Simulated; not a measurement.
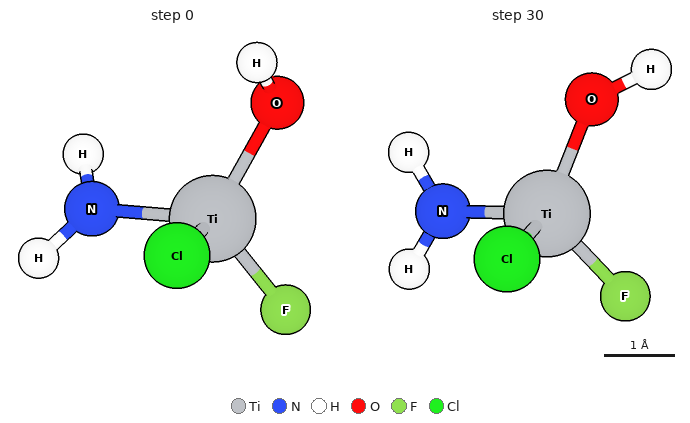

The structure of TiNH$_{3}$OClF before (left) and after (right) a relaxation, at one scale.

A ball-and-stick model, seen from a free direction.

The run prepares the start of a later molecular dynamics calculation, from a guessed geometry.

Theory: RKS PBE-D4/def2-SVP. (no spin polarisation; force threshold 0.02 eV/Å; at most 40 steps)

> Describe what moved and what it gained.

The largest move after the best rigid fit is that of an H atom, 0.85 Å. Largest moves by element: H 0.85 Å, O 0.48 Å, F 0.27 Å, Cl 0.25 Å, Ti 0.19 Å, N 0.12 Å. Near-neighbour distances that change, for instance: N–Ti 2.060 → 1.861 Å, O–Ti 1.920 → 1.774 Å, Cl–Ti 2.368 → 2.230 Å, F–Ti 1.829 → 1.759 Å. Bond angles that change, for instance: Ti–O–H 109.5° → 137.8°, H–N–H 120.0° → 110.7°, Ti–N–H 120.0° → 124.9°. Among other motions, groups turn about O–Ti by about 120°, N–Ti by about 30°. Over 23 accepted moves (30 points after the start) the energy falls by 0.962 eV. The largest force component goes from 2.4 to 0.0092 eV/Å. The line search rejected the trial steps at points 6, 11, 17, 19, 24, 26, 29 of the run, counted from 0. The forces were under the threshold at step 25 (counted from 0), but the run went on from there.

Run time: the PBE-D4/def2-SVP relaxation behind this (8 atoms in its input) took 42 s (wall time) on 2 threads of Intel Xeon 6975P-C (Granite Rapids), with a peak memory of 0.2 GiB. Launch command: `dft run input.yaml --threads 2 --pin off --max-ram 3072MiB --backend cpu --events-out ev --progress --plain --runs-dir out`. The host was shared, and the program was a development build.
